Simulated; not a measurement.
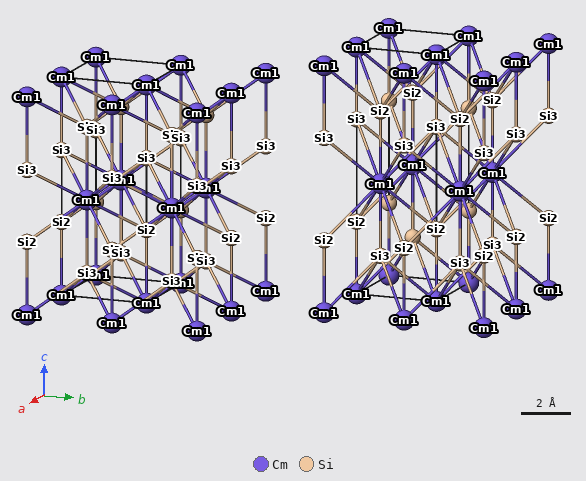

Two geometries of crystalline CmSi$_{2}$ (built on the MoSi2 type) (coarse preliminary run), drawn at one scale. One is the start of a relaxation, the other its converged end. Style: ball-and-stick. Shown: the conventional cell (2 times the calculation's cell), repeated 2 × 2 × 1 with one cell outlined, slightly off an axis. Lengths and directions refer to the drawn axes.

The calculation used DFT PBE, scalar-relativistic, plane waves, PAW. Set-up: plane-wave cutoff 420 eV; k-point mesh 8 × 8 × 8; occupations gaussian; smearing width 0.05 eV; collinear spin; cell relaxed at fixed volume; force threshold 0.04 eV/Å; at most 40 steps.

**Which of the two is the end point?**

The right one is the relaxed one. The largest moves relative to the cell, 0.45 Å, are those of Si2 and Si3. Si2 goes along −c. Cm stays in place. The drawn cell changes at constant volume: a = b 3.788 → 3.560 Å (−6.0 %), c 9.270 → 10.490 Å (+13.2 %). Some distances before and after: Si2–Si3 3.054 → 4.355 Å, Si2–Si3 (another image) 3.110 → 2.670 Å, Cm1–Si2 3.083 → 3.329 Å, Cm1–Si2 (another image) 3.108 → 3.068 Å. Bond angles that change, for instance: Cm1–Si2–Cm1 120.6° → 98.3°, Cm1–Si2–Cm1 119.7° → 130.9°, Cm1–Si2–Cm1 75.8° → 64.7°. The space group stays I4/mmm (No. 139). The energy falls by 301 meV per atom in 6 accepted moves (8 points after the start). Largest force component: 0.64 eV/Å at the start, 0.006 eV/Å at the end. Pressure: −4.82 GPa at the start and −8.30 GPa at the end. The line search rejected the trial step at point 6 of the run. At 1 point the geometry stayed and the basis and grid were re-selected for the new cell (energy shift of 2.2 meV per atom at most each time). The run may lie on a higher electronic state than the lowest, so the end point isn't shown to be the ground-state structure.

Timing: the PBE fixed-volume relaxation behind this (3 atoms in its input) took 75 s (wall time) on 2 threads (processor not recorded). The program was a development build.
